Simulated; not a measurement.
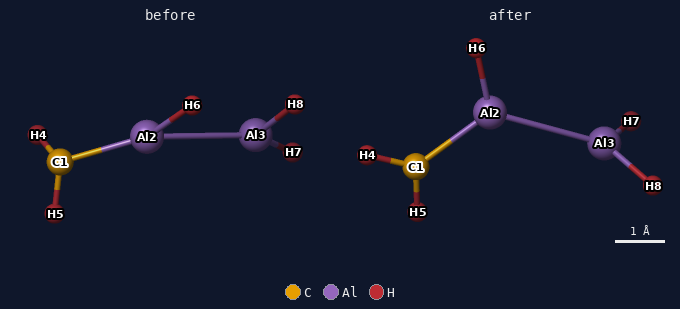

The structure of CH$_{5}$Al$_{2}$ (multiplicity 2) before (left) and after (right) a relaxation, at one scale.

The picture is a ball-and-stick view, seen from a free direction.

Theory: UKS PBE0-D4/def2-TZVP. Set-up: force threshold 0.005 eV/Å; at most 200 steps.

Q: What changed between the two?

A: The energy falls by 0.998 eV in 31 accepted moves (34 points after the start). Largest force component: 0.78 eV/Å at the start, 0.00072 eV/Å at the end. The line search rejected the trial steps at points 11, 28, 33 of the run, counted from 0. The largest moves after the best rigid fit, 1.73 Å, are those of H6 and H8. By element the largest moves are H 1.73 Å, Al 0.52 Å, C 0.36 Å. Some distances before and after: Al2–Al3 2.521 → 2.591 Å, Al2–H6 1.637 → 1.597 Å, C1–Al2 1.908 → 1.934 Å, C1–H4 1.100 → 1.090 Å. Bond angles that change, for instance: Al3–Al2–H6 78.7° → 122.4°, C1–Al2–H6 141.9° → 115.9°, Al2–Al3–H8 96.9° → 122.3°. Among other motions, groups turn about Al2–Al3 by about 90°. The run took 2 min on 2 threads of Arm Neoverse V2, with other jobs on the host.
